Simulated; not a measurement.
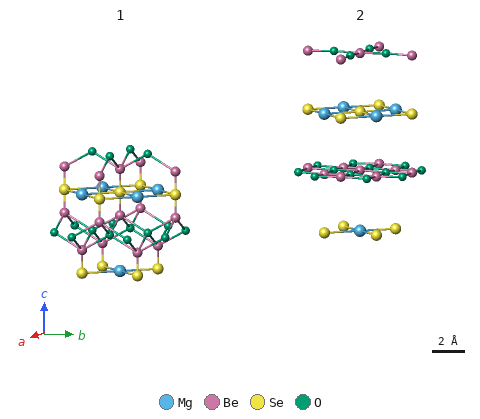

Two geometries of a crystal of MgBe2SeO2 (a generated structure, set up in I4/mmm) (coarse preliminary run), drawn at one scale. One is the start of a relaxation, the other its converged end. Style: ball-and-stick. Shown: the atoms within 5.0 Å of the atom that moves most (axes of the conventional cell (2 times the calculation's cell)), slightly off an axis. Lengths and directions refer to the drawn axes.

These are results of DFT PBE, scalar-relativistic, plane waves, PAW, not measurements. Set-up: plane-wave cutoff 420 eV; k-point mesh 6 × 6 × 6; occupations gaussian; smearing width 0.1 eV; no spin polarisation; cell and atoms relaxed; force threshold 0.04 eV/Å; at most 70 steps.

Q: Which one is relaxed?

A: Structure 2 is the relaxed one. The largest moves relative to the cell, 1.50 Å, are those of Be atoms. Se and O and Mg stay in place. The drawn cell changes as follows: a = b 3.703 → 3.475 Å (−6.2 %), c 9.963 → 15.042 Å (+51.0 %); the volume changes by +33.0 %. Among the contacts that change: Be–Se 1.459 → 3.701 Å, Be–O 2.119 → 1.739 Å, Mg–Se 2.618 → 2.457 Å. Near contacts open: Be–Se (1.46 → 3.70 Å). The space group stays I4/mmm (No. 139). Over 15 accepted moves (19 points after the start) the energy falls by 2783 meV per atom. Largest force component: 31 eV/Å at the start, 0.021 eV/Å at the end. Pressure: 49.43 GPa at the start and 0.10 GPa at the end. At 4 points the geometry stayed and the basis and grid were re-selected for the new cell (energy shift of 19.8 meV per atom at most each time).

Timing: the PBE cell relaxation behind this (6 atoms in its input) took 40 s on one thread of Intel Xeon 6975P-C (Granite Rapids), with a peak memory of 0.46 GiB. The command was `dft run input.yaml --threads 1 --pin off --max-ram 2560MiB --backend cpu --events-out ev --progress --plain --runs-dir out`. The host was shared, and the program was a development build.
